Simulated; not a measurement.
CH4FOSi (SMILES [CH2][SiH](O)F): methods side by side

CH4FOSi has 8 atoms, charge 0, and is taken as a doublet. SMILES: `[CH2][SiH](O)F`. The shape was relaxed beforehand at r2SCAN/def2-SVP. This is one conformer, not always the lowest.

```xyz
8

C    -1.1450    0.4978    0.2132
Si    0.3663   -0.2858   -0.4878
O     1.3678   -0.8877    0.6832
F     1.1258    0.8695   -1.3463
H    -1.4913    1.4930   -0.0903
H    -1.7939   -0.0099    0.9372
H     0.1011   -1.4252   -1.3953
H     1.5615   -0.3090    1.4302
```

Each level gives the dissociation energy of the O3–Si2 bond into doublet OH and singlet CH3FSi (shapes relaxed at r2SCAN/def2-SVP, no zero-point term) (eV). The values are calculated.

| level | kind | program | value (eV) | less CCSD(T)/def2-SVP |
| --- | --- | --- | --- | --- |
| UHF/def2-SVP | Hartree–Fock | unnamed code | 4.08 | -0.06 |
| USVWN5/def2-SVP | LDA | unnamed code | 4.82 | +0.68 |
| UBLYP/def2-SVP | GGA | unnamed code | 4.12 | -0.02 |
| UPBE/def2-SVP | GGA | unnamed code | 4.27 | +0.13 |
| UB3LYP/def2-SVP | global hybrid | unnamed code | 4.24 | +0.10 |
| UCAM-B3LYP/def2-SVP | range-separated hybrid | unnamed code | 4.46 | +0.32 |
| RPA@PBE/def2-SVP | RPA | unnamed code | 3.79 | -0.35 |
| UMP2/def2-SVP | perturbation theory | unnamed code | 4.40 | +0.26 |
| UCCSD(T)/def2-SVP | coupled cluster or CI | unnamed code | 4.14 | 0.00 |

UCCSD(T)/def2-SVP is the highest level here, not the true value. The values span 3.79 to 4.82 eV. A fragment with an even electron count was run as a singlet and may have a lower triplet. Measured bond enthalpies also hold zero-point and thermal terms, a few tenths of an eV less.

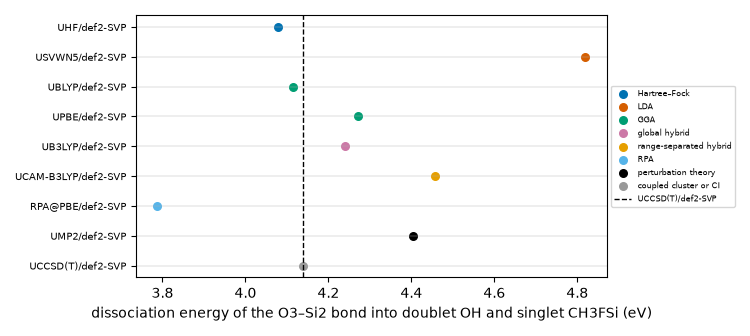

The values of the table, level by level.

Timing: 27 timed runs behind this (inputs of 2 to 8 atoms) took 0.08 to 16 s of wall time each (median 1.2 s), on one thread of Intel Xeon Platinum 8259CL (Skylake/Cascade Lake). Launch command of the longest: `dft run run.yaml --threads 1 --pin off --max-ram 3480MiB --events-out events.jsonl --progress --plain --runs-dir runs`. The hosts were shared, and the program was a development build.
